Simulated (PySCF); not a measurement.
# C3H4FGaO: core binding energies at several levels of theory, part 2 of 3

PySCF 2.14.0. Atoms count from 0. The steps go on from the part before.

## Step 5: Core-electron binding energies: PBE0, X2C

Job settings and geometry (Å):

```
{"job": {"kind": "xps", "xc": "PBE0"}, "charge": 0, "multiplicity": 1}
C      3.349311     0.607683    -0.577211
C      2.147757     0.555587    -0.392438
Ga     0.285312     0.485706    -0.125102
F     -0.779258     1.650188    -0.883506
O     -0.528808    -0.715785     0.871211
C     -1.916785    -0.788337     1.065421
H      4.412233     0.651012    -0.741033
H     -2.472197     0.011603     0.545116
H     -2.149228    -0.719763     2.142297
H     -2.297958    -1.758838     0.702919
```

With the program's defaults for keys left out, this is: delta-SCF UKS PBE0, pcX-2 on the ionised atom, pcseg-1 elsewhere, spin-free X2C.

Standard output:

```text
ground state, core basis on atom 0 (C), 148 functions
  cycle   1  E = -2230.96940258  |g| = 8.51e-01
  cycle   2  E = -2230.67763889  |g| = 1.50e+00
  cycle   3  E = -2231.10972808  |g| = 1.64e-01
  cycle   4  E = -2231.11494607  |g| = 7.58e-02
  cycle   5  E = -2231.11590760  |g| = 3.08e-02
  cycle   6  E = -2231.11611906  |g| = 8.19e-03
  cycle   7  E = -2231.11612968  |g| = 4.04e-03
  cycle   8  E = -2231.11613730  |g| = 2.24e-04
  E(ground) = -2231.11958448 Eh
hole in C 1s of atom 0
  cycle   1  E = -2219.86291314  |g| = 1.51e+00
  cycle   2  E = -2214.56854766  |g| = 2.71e+00
  cycle   3  E = -2219.69172896  |g| = 1.19e+00
  cycle   4  E = -2220.29068769  |g| = 5.07e-01
  cycle   5  E = -2220.38751873  |g| = 3.02e-01
  cycle   6  E = -2220.42629850  |g| = 7.80e-02
  cycle   7  E = -2220.42840122  |g| = 5.00e-02
  cycle   8  E = -2220.42945339  |g| = 1.42e-02
  cycle   9  E = -2220.42961347  |g| = 7.33e-03
  cycle  10  E = -2220.42968860  |g| = 4.36e-03
  cycle  11  E = -2220.42973874  |g| = 2.54e-03
  cycle  12  E = -2220.42976688  |g| = 8.20e-04
  cycle  13  E = -2220.42976663  |g| = 2.63e-04
  E(ion) = -2220.43321426 Eh   <S^2> = 0.8116   hole on atom = 1.000   binding energy = 290.791 eV
ground state, core basis on atom 1 (C), 148 functions
  cycle   1  E = -2231.11797384  |g| = 6.23e-02
  cycle   2  E = -2231.11734910  |g| = 5.51e-02
  cycle   3  E = -2231.11759030  |g| = 4.58e-02
  cycle   4  E = -2231.11812900  |g| = 9.98e-04
  cycle   5  E = -2231.11812726  |g| = 3.11e-04
  E(ground) = -2231.12154684 Eh
hole in C 1s of atom 1
  cycle   1  E = -2219.87400296  |g| = 1.51e+00
  cycle   2  E = -2216.67602365  |g| = 2.61e+00
  cycle   3  E = -2220.03799539  |g| = 8.72e-01
  cycle   4  E = -2220.45191376  |g| = 4.52e-01
  cycle   5  E = -2220.43291079  |g| = 2.48e-01
  cycle   6  E = -2220.43865240  |g| = 1.26e-01
  cycle   7  E = -2220.43939936  |g| = 9.07e-02
  cycle   8  E = -2220.44178531  |g| = 1.89e-02
  cycle   9  E = -2220.44196876  |g| = 1.27e-02
  cycle  10  E = -2220.44205989  |g| = 5.46e-03
  cycle  11  E = -2220.44215754  |g| = 4.19e-03
  cycle  12  E = -2220.44219815  |g| = 2.71e-03
  cycle  13  E = -2220.44220304  |g| = 3.50e-04
  E(ion) = -2220.44561883 Eh   <S^2> = 0.8079   hole on atom = 1.000   binding energy = 290.507 eV
ground state, core basis on atom 3 (F), 148 functions
  cycle   1  E = -2231.16226592  |g| = 1.13e-01
  cycle   2  E = -2231.16171165  |g| = 7.04e-02
  cycle   3  E = -2231.16174335  |g| = 6.70e-02
  cycle   4  E = -2231.16254910  |g| = 1.36e-02
  cycle   5  E = -2231.16259237  |g| = 2.43e-03
  cycle   6  E = -2231.16259323  |g| = 4.87e-04
  E(ground) = -2231.16541795 Eh
hole in F 1s of atom 3
  cycle   1  E = -2204.87807899  |g| = 2.60e+00
  cycle   2  E = -2204.98066881  |g| = 2.02e+00
  cycle   3  E = -2205.73056917  |g| = 4.17e-01
  cycle   4  E = -2205.67354760  |g| = 5.35e-01
  cycle   5  E = -2205.79882911  |g| = 3.97e-02
  cycle   6  E = -2205.79955965  |g| = 1.81e-02
  cycle   7  E = -2205.79975480  |g| = 3.56e-03
  cycle   8  E = -2205.79975711  |g| = 2.65e-03
  cycle   9  E = -2205.79976015  |g| = 3.74e-04
  E(ion) = -2205.80240982 Eh   <S^2> = 0.7554   hole on atom = 1.000   binding energy = 690.163 eV
ground state, core basis on atom 4 (O), 148 functions
  cycle   1  E = -2231.14274838  |g| = 1.18e-01
  cycle   2  E = -2231.14060424  |g| = 1.37e-01
  cycle   3  E = -2231.14353688  |g| = 3.96e-02
  cycle   4  E = -2231.14377678  |g| = 1.31e-02
  cycle   5  E = -2231.14380428  |g| = 1.66e-03
  cycle   6  E = -2231.14380442  |g| = 9.55e-04
  cycle   7  E = -2231.14380514  |g| = 8.80e-05
  E(ground) = -2231.14721847 Eh
hole in O 1s of atom 4
  cycle   1  E = -2210.56403566  |g| = 2.24e+00
  cycle   2  E = -2210.25647574  |g| = 2.13e+00
  cycle   3  E = -2211.35848309  |g| = 3.58e-01
  cycle   4  E = -2211.35862164  |g| = 3.18e-01
  cycle   5  E = -2211.40123793  |g| = 5.70e-02
  cycle   6  E = -2211.40247788  |g| = 2.69e-02
  cycle   7  E = -2211.40279110  |g| = 6.82e-03
  cycle   8  E = -2211.40281310  |g| = 1.75e-03
  cycle   9  E = -2211.40281469  |g| = 4.72e-04
  E(ion) = -2211.40618093 Eh   <S^2> = 0.7589   hole on atom = 1.000   binding energy = 537.181 eV
ground state, core basis on atom 5 (C), 148 functions
  cycle   1  E = -2231.11235568  |g| = 8.95e-02
  cycle   2  E = -2231.11041362  |g| = 1.23e-01
  cycle   3  E = -2231.11312917  |g| = 2.24e-02
  cycle   4  E = -2231.11321380  |g| = 8.33e-03
  cycle   5  E = -2231.11322658  |g| = 1.87e-03
  cycle   6  E = -2231.11323031  |g| = 5.68e-04
  cycle   7  E = -2231.11322860  |g| = 1.59e-04
  E(ground) = -2231.11665599 Eh
hole in C 1s of atom 5
  cycle   1  E = -2219.84753306  |g| = 1.50e+00
  cycle   2  E = -2218.21535679  |g| = 2.18e+00
  cycle   3  E = -2220.17745220  |g| = 6.42e-01
  cycle   4  E = -2220.33459705  |g| = 3.87e-01
  cycle   5  E = -2220.38558722  |g| = 1.02e-01
  cycle   6  E = -2220.38910779  |g| = 4.89e-02
  cycle   7  E = -2220.39007338  |g| = 1.90e-02
  cycle   8  E = -2220.39022525  |g| = 6.61e-03
  cycle   9  E = -2220.39025095  |g| = 3.31e-03
  cycle  10  E = -2220.39025529  |g| = 1.22e-03
  cycle  11  E = -2220.39025777  |g| = 3.86e-04
  E(ion) = -2220.39362072 Eh   <S^2> = 0.7644   hole on atom = 1.000   binding energy = 291.789 eV
```

Run time: 43 s. Hardware: 1 thread of Arm Neoverse V1, shared host; peak memory 0.58 GiB.

Binding energies by hole, beside the orbital energy of the ground state; the difference holds orbital relaxation and, for a density functional, its self-interaction error:

```tsv
hole	stands for	environment	ΔSCF (eV)	−ε (eV)	⟨S²⟩
C1s on C0	C0	terminal alkyne carbon	290.79	279.2	0.812
C1s on C1	C1	alkyne carbon	290.51	279.0	0.808
F1s on F3	F3	fluorine bonded to Ga	690.16	673.5	0.755
O1s on O4	O4	oxygen bonded to C, Ga	537.18	523.2	0.759
C1s on C5	C5	methyl carbon bonded to O	291.79	279.6	0.764
```

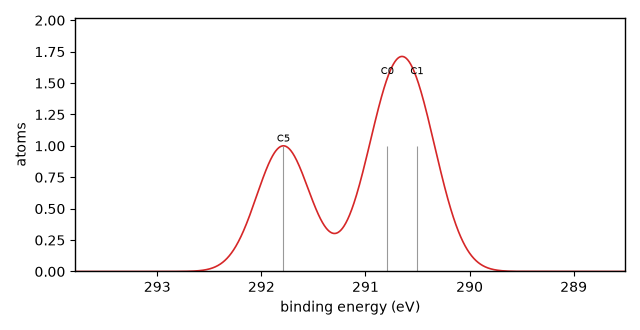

The C1s photoelectron lines, weighted by the number of atoms. Lines are broadened to a width of 0.60 eV (Gaussian).

## Step 6: Core-electron binding energies: PBE, X2C

Same as in step 5 but for these lines:

```diff
@@ -1,2 +1,2 @@
-{"job": {"kind": "xps", "xc": "PBE0"}, "charge": 0, "multiplicity": 1}
+{"job": {"kind": "xps", "xc": "PBE"}, "charge": 0, "multiplicity": 1}
 C      3.349311     0.607683    -0.577211
```

Method: delta-SCF UKS PBE, pcX-2 on the ionised atom, pcseg-1 elsewhere, spin-free X2C.

Standard output:

```text
ground state, core basis on atom 0 (C), 148 functions
  cycle   1  E = -2230.87469125  |g| = 9.97e-01
  cycle   2  E = -2229.53151915  |g| = 2.60e+00
  cycle   3  E = -2231.01369582  |g| = 5.57e-01
  cycle   4  E = -2231.08187567  |g| = 1.71e-01
  cycle   5  E = -2231.08445085  |g| = 1.08e-01
  cycle   6  E = -2231.08693325  |g| = 2.46e-02
  cycle   7  E = -2231.08698574  |g| = 2.16e-02
  cycle   8  E = -2231.08709879  |g| = 2.89e-03
  cycle   9  E = -2231.08709737  |g| = 7.41e-04
  cycle  10  E = -2231.08709966  |g| = 3.46e-04
  E(ground) = -2231.09173105 Eh
hole in C 1s of atom 0
  cycle   1  E = -2219.85075436  |g| = 1.52e+00
  cycle   2  E = -2213.69088480  |g| = 2.93e+00
  cycle   3  E = -2219.21593972  |g| = 1.49e+00
  cycle   4  E = -2220.15293439  |g| = 7.15e-01
  cycle   5  E = -2220.27439227  |g| = 5.58e-01
  cycle   6  E = -2220.34132033  |g| = 3.12e-01
  cycle   7  E = -2220.41853032  |g| = 5.88e-02
  cycle   8  E = -2220.41782649  |g| = 6.92e-02
  cycle   9  E = -2220.41988773  |g| = 2.45e-02
  cycle  10  E = -2220.42026488  |g| = 4.65e-03
  cycle  11  E = -2220.42027926  |g| = 2.46e-03
  cycle  12  E = -2220.42028375  |g| = 1.55e-03
  cycle  13  E = -2220.42028718  |g| = 3.92e-04
  E(ion) = -2220.42490694 Eh   <S^2> = 0.7858   hole on atom = 1.000   binding energy = 290.259 eV
ground state, core basis on atom 1 (C), 148 functions
  cycle   1  E = -2231.08831156  |g| = 7.78e-02
  cycle   2  E = -2231.08579957  |g| = 1.03e-01
  cycle   3  E = -2231.08669524  |g| = 8.41e-02
  cycle   4  E = -2231.08853800  |g| = 6.99e-03
  cycle   5  E = -2231.08855141  |g| = 5.96e-04
  cycle   6  E = -2231.08855598  |g| = 4.53e-04
  E(ground) = -2231.09313276 Eh
hole in C 1s of atom 1
  cycle   1  E = -2219.85875086  |g| = 1.52e+00
  cycle   2  E = -2213.05772306  |g| = 3.02e+00
  cycle   3  E = -2219.13766962  |g| = 1.46e+00
  cycle   4  E = -2220.31658437  |g| = 4.62e-01
  cycle   5  E = -2220.31416953  |g| = 4.90e-01
  cycle   6  E = -2220.37941788  |g| = 2.44e-01
  cycle   7  E = -2220.42649345  |g| = 7.18e-02
  cycle   8  E = -2220.42712282  |g| = 6.70e-02
  cycle   9  E = -2220.42881562  |g| = 1.90e-02
  cycle  10  E = -2220.42903877  |g| = 4.19e-03
  cycle  11  E = -2220.42905805  |g| = 2.25e-03
  cycle  12  E = -2220.42906274  |g| = 1.26e-03
  cycle  13  E = -2220.42906456  |g| = 3.27e-04
  E(ion) = -2220.43363706 Eh   <S^2> = 0.7836   hole on atom = 1.000   binding energy = 290.060 eV
ground state, core basis on atom 3 (F), 148 functions
  cycle   1  E = -2231.13310567  |g| = 1.42e-01
  cycle   2  E = -2231.13064410  |g| = 1.28e-01
  cycle   3  E = -2231.13005778  |g| = 1.34e-01
  cycle   4  E = -2231.13310171  |g| = 4.17e-02
  cycle   5  E = -2231.13355160  |g| = 6.23e-03
  cycle   6  E = -2231.13356061  |g| = 2.51e-03
  cycle   7  E = -2231.13356219  |g| = 7.82e-04
  cycle   8  E = -2231.13356430  |g| = 1.46e-04
  E(ground) = -2231.13732337 Eh
hole in F 1s of atom 3
  cycle   1  E = -2204.85167605  |g| = 2.62e+00
  cycle   2  E = -2204.25989633  |g| = 2.49e+00
  cycle   3  E = -2205.33489419  |g| = 9.73e-01
  cycle   4  E = -2205.26272950  |g| = 1.06e+00
  cycle   5  E = -2205.75769901  |g| = 1.84e-01
  cycle   6  E = -2205.77044219  |g| = 1.25e-01
  cycle   7  E = -2205.77767701  |g| = 7.57e-02
  cycle   8  E = -2205.78049507  |g| = 1.81e-02
  cycle   9  E = -2205.78066469  |g| = 1.59e-03
  cycle  10  E = -2205.78066691  |g| = 4.60e-04
  E(ion) = -2205.78420456 Eh   <S^2> = 0.7544   hole on atom = 1.000   binding energy = 689.894 eV
ground state, core basis on atom 4 (O), 148 functions
  cycle   1  E = -2231.11284903  |g| = 1.35e-01
  cycle   2  E = -2231.10624126  |g| = 2.06e-01
  cycle   3  E = -2231.11265413  |g| = 8.34e-02
  cycle   4  E = -2231.11376245  |g| = 3.16e-02
  cycle   5  E = -2231.11394430  |g| = 4.81e-03
  cycle   6  E = -2231.11394667  |g| = 3.87e-03
  cycle   7  E = -2231.11395170  |g| = 4.13e-04
  E(ground) = -2231.11852773 Eh
hole in O 1s of atom 4
  cycle   1  E = -2210.53940881  |g| = 2.26e+00
  cycle   2  E = -2207.64040504  |g| = 3.03e+00
  cycle   3  E = -2203.33077438  |g| = 2.44e+00
  cycle   4  E = -2211.16204744  |g| = 5.59e-01
  cycle   5  E = -2211.24150770  |g| = 5.87e-01
  cycle   6  E = -2211.35060751  |g| = 2.89e-01
  cycle   7  E = -2211.37851960  |g| = 8.09e-02
  cycle   8  E = -2211.37831396  |g| = 8.23e-02
  cycle   9  E = -2211.38166281  |g| = 1.66e-02
  cycle  10  E = -2211.38181241  |g| = 3.38e-03
  cycle  11  E = -2211.38181720  |g| = 8.60e-04
  cycle  12  E = -2211.38181858  |g| = 1.16e-04
  E(ion) = -2211.38632989 Eh   <S^2> = 0.7572   hole on atom = 1.000   binding energy = 536.940 eV
ground state, core basis on atom 5 (C), 148 functions
  cycle   1  E = -2231.08330997  |g| = 1.04e-01
  cycle   2  E = -2231.07740715  |g| = 1.90e-01
  cycle   3  E = -2231.08393242  |g| = 4.54e-02
  cycle   4  E = -2231.08423664  |g| = 2.39e-02
  cycle   5  E = -2231.08434472  |g| = 5.92e-03
  cycle   6  E = -2231.08435848  |g| = 2.12e-03
  cycle   7  E = -2231.08436242  |g| = 8.19e-04
  cycle   8  E = -2231.08436228  |g| = 6.01e-05
  E(ground) = -2231.08895030 Eh
hole in C 1s of atom 5
  cycle   1  E = -2219.83102091  |g| = 1.51e+00
  cycle   2  E = -2215.44494251  |g| = 2.93e+00
  cycle   3  E = -2212.69371959  |g| = 2.92e+00
  cycle   4  E = -2220.31247502  |g| = 3.98e-01
  cycle   5  E = -2220.26425363  |g| = 5.17e-01
  cycle   6  E = -2220.36826754  |g| = 1.28e-01
  cycle   7  E = -2220.37439314  |g| = 6.29e-02
  cycle   8  E = -2220.37634029  |g| = 1.72e-02
  cycle   9  E = -2220.37647219  |g| = 9.60e-03
  cycle  10  E = -2220.37650250  |g| = 1.80e-03
  cycle  11  E = -2220.37650364  |g| = 3.30e-04
  E(ion) = -2220.38100834 Eh   <S^2> = 0.7616   hole on atom = 1.000   binding energy = 291.378 eV
```

Run time: 18 s. Hardware: 1 thread of Arm Neoverse V1, shared host; peak memory 0.5 GiB.

The holes in one table. −ε is the ground-state orbital energy:

```tsv
hole	stands for	environment	ΔSCF (eV)	−ε (eV)	⟨S²⟩
C1s on C0	C0	terminal alkyne carbon	290.26	269.9	0.786
C1s on C1	C1	alkyne carbon	290.06	269.7	0.784
F1s on F3	F3	fluorine bonded to Ga	689.89	659.5	0.754
O1s on O4	O4	oxygen bonded to C, Ga	536.94	510.8	0.757
C1s on C5	C5	methyl carbon bonded to O	291.38	270.3	0.762
```

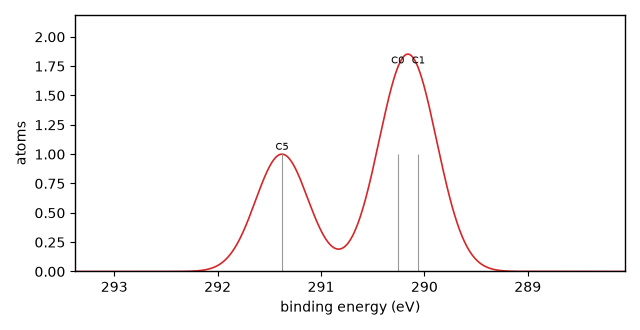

The C1s photoelectron lines, weighted by the number of atoms. Lines are broadened to a width of 0.60 eV (Gaussian).

## Step 7: Core-electron binding energies: HF, X2C

Same as in step 6 but for these lines:

```diff
@@ -1,2 +1,2 @@
-{"job": {"kind": "xps", "xc": "PBE"}, "charge": 0, "multiplicity": 1}
+{"job": {"kind": "xps", "xc": "HF"}, "charge": 0, "multiplicity": 1}
 C      3.349311     0.607683    -0.577211
```

With the program's defaults for keys left out, this is: delta-SCF UKS HF, pcX-2 on the ionised atom, pcseg-1 elsewhere, spin-free X2C.

Standard output:

```text
ground state, core basis on atom 0 (C), 148 functions
  cycle   1  E = -2228.36199946  |g| = 7.18e-01
  cycle   2  E = -2228.44919443  |g| = 4.58e-01
  cycle   3  E = -2228.48549886  |g| = 6.57e-02
  cycle   4  E = -2228.48700799  |g| = 1.69e-02
  cycle   5  E = -2228.48710113  |g| = 6.36e-03
  cycle   6  E = -2228.48711499  |g| = 2.15e-03
  cycle   7  E = -2228.48711798  |g| = 9.31e-04
  cycle   8  E = -2228.48711885  |g| = 4.46e-04
  E(ground) = -2228.48711885 Eh
hole in C 1s of atom 0
  cycle   1  E = -2217.21495870  |g| = 1.48e+00
  cycle   2  E = -2217.44353295  |g| = 9.76e-01
  cycle   3  E = -2217.75882887  |g| = 2.19e-01
  cycle   4  E = -2217.77997821  |g| = 5.45e-02
  cycle   5  E = -2217.78250467  |g| = 2.94e-02
  cycle   6  E = -2217.78470183  |g| = 2.76e-02
  cycle   7  E = -2217.78729910  |g| = 2.60e-02
  cycle   8  E = -2217.79410739  |g| = 2.08e-02
  cycle   9  E = -2217.79702494  |g| = 1.38e-02
  cycle  10  E = -2217.79734451  |g| = 7.73e-03
  cycle  11  E = -2217.79762227  |g| = 1.02e-03
  cycle  12  E = -2217.79761887  |g| = 1.10e-03
  cycle  13  E = -2217.79762331  |g| = 5.08e-04
  cycle  14  E = -2217.79762450  |g| = 7.64e-05
  E(ion) = -2217.79762450 Eh   <S^2> = 1.2929   hole on atom = 1.000   binding energy = 290.876 eV
ground state, core basis on atom 1 (C), 148 functions
  cycle   1  E = -2228.49030306  |g| = 2.89e-02
  cycle   2  E = -2228.49039750  |g| = 8.97e-03
  cycle   3  E = -2228.49041078  |g| = 5.84e-03
  cycle   4  E = -2228.49041888  |g| = 3.36e-04
  E(ground) = -2228.49041888 Eh
hole in C 1s of atom 1
  cycle   1  E = -2217.23918765  |g| = 1.49e+00
  cycle   2  E = -2217.45991495  |g| = 9.84e-01
  cycle   3  E = -2217.78360962  |g| = 2.19e-01
  cycle   4  E = -2217.80407440  |g| = 4.96e-02
  cycle   5  E = -2217.80621821  |g| = 2.69e-02
  cycle   6  E = -2217.80827980  |g| = 2.49e-02
  cycle   7  E = -2217.81057665  |g| = 2.31e-02
  cycle   8  E = -2217.81611700  |g| = 1.76e-02
  cycle   9  E = -2217.81825139  |g| = 1.01e-02
  cycle  10  E = -2217.81827011  |g| = 6.94e-03
  cycle  11  E = -2217.81849276  |g| = 1.11e-03
  cycle  12  E = -2217.81849791  |g| = 2.67e-04
  E(ion) = -2217.81849791 Eh   <S^2> = 1.2207   hole on atom = 1.000   binding energy = 290.398 eV
ground state, core basis on atom 3 (F), 148 functions
  cycle   1  E = -2228.53542780  |g| = 4.16e-02
  cycle   2  E = -2228.53554965  |g| = 1.20e-02
  cycle   3  E = -2228.53557066  |g| = 6.36e-03
  cycle   4  E = -2228.53557824  |g| = 8.18e-04
  cycle   5  E = -2228.53557849  |g| = 3.32e-04
  E(ground) = -2228.53557849 Eh
hole in F 1s of atom 3
  cycle   1  E = -2202.26510401  |g| = 2.56e+00
  cycle   2  E = -2202.94188811  |g| = 1.18e+00
  cycle   3  E = -2203.16585445  |g| = 7.75e-02
  cycle   4  E = -2203.16745409  |g| = 2.62e-02
  cycle   5  E = -2203.16773160  |g| = 1.36e-02
  cycle   6  E = -2203.16784804  |g| = 3.65e-03
  cycle   7  E = -2203.16785950  |g| = 9.32e-04
  cycle   8  E = -2203.16786031  |g| = 5.27e-04
  cycle   9  E = -2203.16786071  |g| = 2.85e-04
  E(ion) = -2203.16786071 Eh   <S^2> = 0.7612   hole on atom = 1.000   binding energy = 690.291 eV
ground state, core basis on atom 4 (O), 148 functions
  cycle   1  E = -2228.51765340  |g| = 6.82e-02
  cycle   2  E = -2228.51804888  |g| = 4.18e-02
  cycle   3  E = -2228.51831672  |g| = 4.44e-03
  cycle   4  E = -2228.51832043  |g| = 9.30e-04
  cycle   5  E = -2228.51832063  |g| = 3.73e-04
  E(ground) = -2228.51832063 Eh
hole in O 1s of atom 4
  cycle   1  E = -2207.95224867  |g| = 2.21e+00
  cycle   2  E = -2208.46842441  |g| = 1.21e+00
  cycle   3  E = -2208.77880466  |g| = 1.04e-01
  cycle   4  E = -2208.78207334  |g| = 2.52e-02
  cycle   5  E = -2208.78245699  |g| = 1.49e-02
  cycle   6  E = -2208.78264712  |g| = 6.43e-03
  cycle   7  E = -2208.78269161  |g| = 2.25e-03
  cycle   8  E = -2208.78269690  |g| = 8.56e-04
  cycle   9  E = -2208.78269758  |g| = 3.97e-04
  E(ion) = -2208.78269758 Eh   <S^2> = 0.7703   hole on atom = 1.000   binding energy = 537.034 eV
ground state, core basis on atom 5 (C), 148 functions
  cycle   1  E = -2228.48359288  |g| = 5.04e-02
  cycle   2  E = -2228.48380907  |g| = 3.42e-02
  cycle   3  E = -2228.48401497  |g| = 2.93e-03
  cycle   4  E = -2228.48401733  |g| = 7.06e-04
  cycle   5  E = -2228.48401753  |g| = 3.38e-04
  E(ground) = -2228.48401753 Eh
hole in C 1s of atom 5
  cycle   1  E = -2217.20250393  |g| = 1.48e+00
  cycle   2  E = -2217.55975339  |g| = 7.51e-01
  cycle   3  E = -2217.73656228  |g| = 1.19e-01
  cycle   4  E = -2217.74198540  |g| = 3.95e-02
  cycle   5  E = -2217.74285318  |g| = 1.87e-02
  cycle   6  E = -2217.74345525  |g| = 1.11e-02
  cycle   7  E = -2217.74380466  |g| = 4.60e-03
  cycle   8  E = -2217.74384661  |g| = 2.35e-03
  cycle   9  E = -2217.74385525  |g| = 8.53e-04
  cycle  10  E = -2217.74385659  |g| = 4.64e-04
  E(ion) = -2217.74385659 Eh   <S^2> = 0.7947   hole on atom = 1.000   binding energy = 292.255 eV
```

Run time: 28 s. Hardware: 1 thread of Arm Neoverse V1, shared host; peak memory 0.55 GiB.

The holes in one table. −ε is the ground-state orbital energy:

```tsv
hole	stands for	environment	ΔSCF (eV)	−ε (eV)	⟨S²⟩
C1s on C0	C0	terminal alkyne carbon	290.88 (doubtful)	306.7	1.293
C1s on C1	C1	alkyne carbon	290.40 (doubtful)	306.2	1.221
F1s on F3	F3	fluorine bonded to Ga	690.29	714.9	0.761
O1s on O4	O4	oxygen bonded to C, Ga	537.03	559.6	0.770
C1s on C5	C5	methyl carbon bonded to O	292.25	307.0	0.795
```

Doubtful: the ion did not converge, its hole moved, or its ⟨S²⟩ is well above 0.75.

[end of part 2 of 3]
